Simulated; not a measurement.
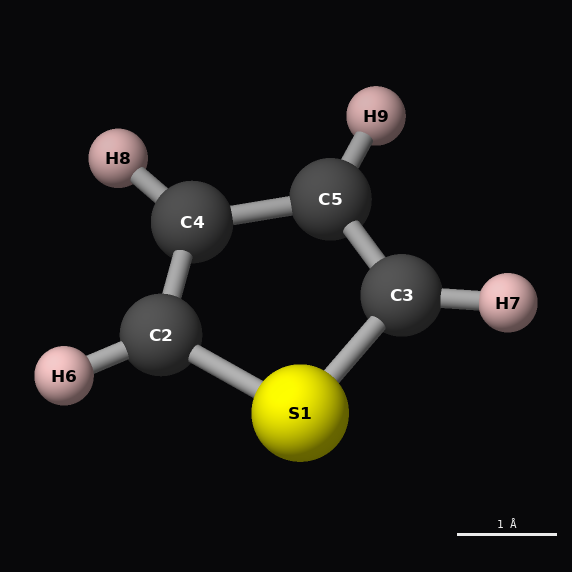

(Drawn from a calculation with the program.)

The atoms are numbered. The species has charge +1 and is a spin doublet. Geometry: a fixed input geometry, not necessarily a minimum.

### What is the geometry at S1?

S1 has 2 neighbours (C2 at 1.72, C3 at 1.72 Å); the arrangement is bent.

### What is the geometry at C2?

C2 has 3 neighbours (S1 at 1.72, C4 at 1.37, H6 at 1.08 Å); the arrangement is trigonal planar.

### How are the neighbours of atom 4 arranged?

C4 has 3 neighbours (C2 at 1.37, C5 at 1.42, H8 at 1.08 Å); the arrangement is trigonal planar.

### What is the dihedral angle C2–C4–C5–C3?

0° in size, that is syn (eclipsed).
